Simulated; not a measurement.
# What relaxation does to 45B₂O₃–31SiO₂–12K₂O–12CaO (mol %) glass

A 45B₂O₃–31SiO₂–12K₂O–12CaO (mol %) glass at 2.33 g/cm³. 193 atoms were held at 3000 K as a melt, then quenched to 300 K at 500 K/ps, with Guillot and Sator's pair potential (2007) with the boron terms of Wang and co-workers (2018). After that cell and atoms were relaxed with PBE. The plots compare the cell that the potential left with the relaxed one, as smoothed shares.

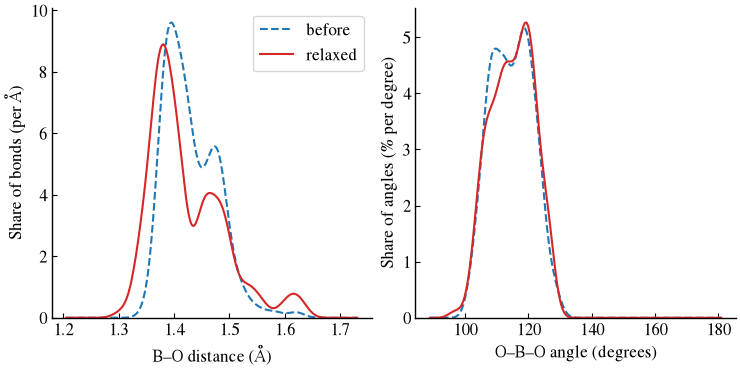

The mean B–O bond goes from 1.431 to 1.423 Å, and its spread from 0.047 to 0.066 Å. The O–B–O angles average 114.6° before and 114.9° after, with standard deviations of 6.4° and 6.7°. The relaxation frees 111 meV per atom; the start was a snapshot at 300 K, so about 39 meV of it is heat, and part of the first spread is thermal motion. One of the 46 B atoms ends with another number of O neighbours.

Values given without a source come from calculations.

Measured cost of the runs behind these results (PBE, K12Ca6Si16B46O113, 193 atoms, k-mesh 1×1×1, cutoff 420 eV), all on 4 threads of Intel Xeon 6975P-C (Granite Rapids), shared host:

| run | wall time |
| --- | --- |
| SCF | 22 s |
| cell relaxation | 8.7 min |
